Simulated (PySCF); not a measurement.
C5H3F3O (charge +2): NMR shielding calculation

C5H3F3O, charge +2, computed with GIAO PBE0/6-31G NMR shielding, non-relativistic, gas phase (PySCF 2.14.0).

Some settings of this run were made unusual or wrong on purpose. The geometry comes from this level: GFN2-xTB. Figures and captions count atoms from 1; the log counts them from 0 in places.

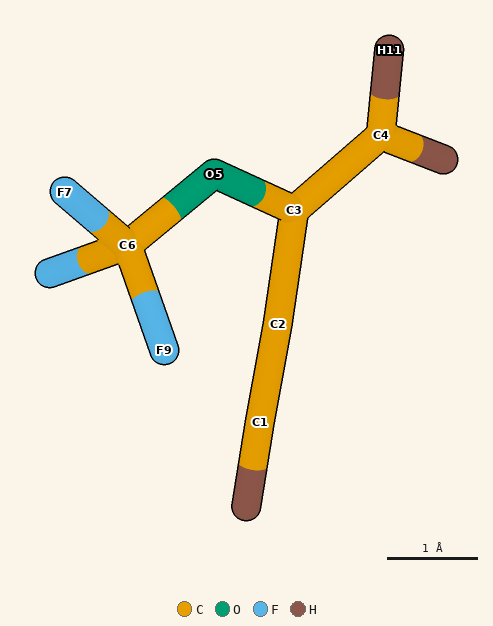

Fig. 1: The input geometry (stick view, seen at a tilt; atoms are numbered from 1 in the order of the input). Bond lengths as drawn: C–C 1.20 to 1.41 Å, C–F 1.33 to 1.34 Å, C–H 1.05 to 1.07 Å and C–O 1.32 to 1.41 Å.

**What the run reported**

```csv
quantity,value
outcome,converged
total energy,−565.259385 hartree
HOMO,−20.97 eV
LUMO,−19.00 eV
"isotropic shielding, C",−381.6 to 65.9 ppm
"isotropic shielding, O",−339.7 ppm
"isotropic shielding, F",166.3 to 168.1 ppm
"isotropic shielding, H",−1.6 to 21.4 ppm
hardware,"1 CPU thread, shared host"
wall time,6.9 s
peak memory,0.53 GiB
```

Some settings of this run were drawn to be unusual or wrong. It converged; results that depend on the unusual settings are not reference values.

**Input**
```
{"job": {"kind": "nmr", "xc": "PBE0", "basis": "6-31G", "pop": false, "scf": {"aux": "def2-universal-jfit", "max_cycle": 63}}, "charge": 2, "multiplicity": 1}
C     -0.938484     0.880403    -1.938369
C     -0.708124     0.627535    -0.787492
C     -0.392672     0.293372     0.549467
C     -1.038139     0.770826     1.606669
O      0.673415    -0.604202     0.778737
C      1.338985    -1.101010    -0.242329
F      2.285921    -1.911346     0.222350
F      0.593153    -1.829631    -1.091183
F      1.958761    -0.181033    -1.002017
H     -1.162116     1.117409    -2.935822
H     -0.754178     0.482761     2.601319
H     -1.855322     1.454231     1.477420
```

The first line tells a small driver script what to run in PySCF; the rest is the geometry in Å.

Command:
```bash
OMP_NUM_THREADS=1 python <driver script> task.json out
```

**The program's output**
```
final grid: 118176 points
cycle   1  E = -564.9137825062  dE =  3.040e+00  |g| = 1.136e+00  |ddm| = 3.914e+00
cycle   2  E = -562.6190216850  dE =  2.295e+00  |g| = 3.113e+00  |ddm| = 3.875e+00
cycle   3  E = -565.1417707285  dE = -2.523e+00  |g| = 7.155e-01  |ddm| = 2.886e+00
cycle   4  E = -565.2455162640  dE = -1.037e-01  |g| = 2.112e-01  |ddm| = 6.873e-01
cycle   5  E = -565.2250059025  dE =  2.051e-02  |g| = 3.319e-01  |ddm| = 4.895e-01
cycle   6  E = -565.2560523016  dE = -3.105e-02  |g| = 1.135e-01  |ddm| = 4.387e-01
cycle   7  E = -565.2592817123  dE = -3.229e-03  |g| = 2.042e-02  |ddm| = 1.092e-01
cycle   8  E = -565.2593300298  dE = -4.832e-05  |g| = 1.419e-02  |ddm| = 2.393e-02
cycle   9  E = -565.2593787056  dE = -4.868e-05  |g| = 4.684e-03  |ddm| = 1.474e-02
cycle  10  E = -565.2593837898  dE = -5.084e-06  |g| = 2.373e-03  |ddm| = 5.605e-03
cycle  11  E = -565.2593850965  dE = -1.307e-06  |g| = 7.616e-04  |ddm| = 3.467e-03
cycle  12  E = -565.2593852390  dE = -1.425e-07  |g| = 2.676e-04  |ddm| = 9.910e-04
cycle  13  E = -565.2593852591  dE = -2.013e-08  |g| = 6.426e-05  |ddm| = 4.800e-04
cycle  14  E = -565.2593852604  dE = -1.286e-09  |g| = 3.291e-05  |ddm| = 1.250e-04
cycle  15  E = -565.2593852608  dE = -3.668e-10  |g| = 1.055e-05  |ddm| = 4.596e-05
converged SCF energy = -565.2593852608

GIAO shielding tensors (ppm)
atom      isotropic    diamagn.    paramagn.     s11        s22        s33       span
  0 C     -381.559     283.876    -665.435  -1138.017    -36.104     29.444   1167.460
  1 C     -190.782     256.005    -446.787   -607.551    -15.856     51.061    658.612
  2 C        5.422     256.295    -250.873    -78.391    -27.054    121.712    200.104
  3 C      -57.606     252.991    -310.597   -360.929      7.083    181.030    541.959
  4 O     -339.704     404.970    -744.673  -1085.073   -119.014    184.976   1270.049
  5 C       65.919     237.014    -171.095     40.542     73.782     83.433     42.891
  6 F      166.310     466.402    -300.092    -53.810    146.159    406.582    460.392
  7 F      167.857     471.066    -303.209    -10.429    141.137    372.863    383.291
  8 F      168.053     471.104    -303.051    -11.323    141.178    374.305    385.628
  9 H       -1.566      25.191     -26.757    -52.374     22.832     24.845     77.219
 10 H       20.190      23.913      -3.724     12.731     21.912     25.927     13.196
 11 H       21.362      22.804      -1.442     11.610     22.549     29.926     18.316
```

Hardware used: one thread of Arm Neoverse V2. The machine was shared with other jobs.
